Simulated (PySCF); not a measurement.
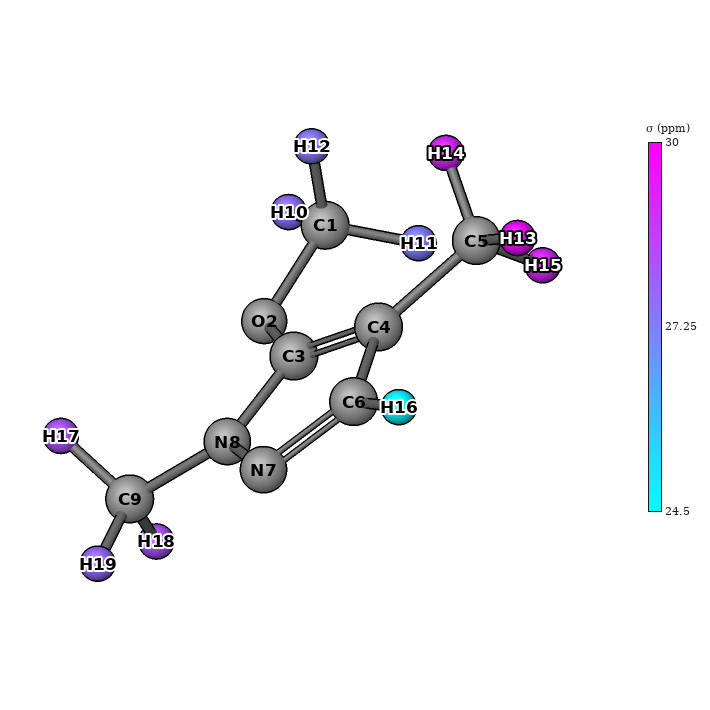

Atoms are coloured by their isotropic NMR shieldings (H only, the others grey). Computed geometry: GFN2-xTB optimisation. No frequency run is at hand to confirm it as a minimum. Properties computed with GIAO PBE0/pcSseg-1 NMR shielding, non-relativistic, gas phase (PySCF 2.14.0).

Which H atom is the most shielded (lowest chemical shift)?

H13 (29.70 ppm).

Which H atom is the least shielded (highest chemical shift)?

H16 (24.70 ppm).

How wide is the range of H shifts?

5.00 ppm.

List the isotropic NMR shieldings of the H atoms.

| atom | σ (ppm) |
| --- | --- |
| H10 | 27.58 |
| H11 | 27.27 |
| H12 | 27.39 |
| H13 | 29.70 |
| H14 | 29.15 |
| H15 | 29.20 |
| H16 | 24.70 |
| H17 | 28.19 |
| H18 | 28.19 |
| H19 | 27.73 |

The PBE0/pcSseg-1 NMR shielding run behind this (19 atoms in its input) took 35 s on one thread of Arm Neoverse V1, with a peak memory of 0.88 GiB. The host was shared with other jobs.
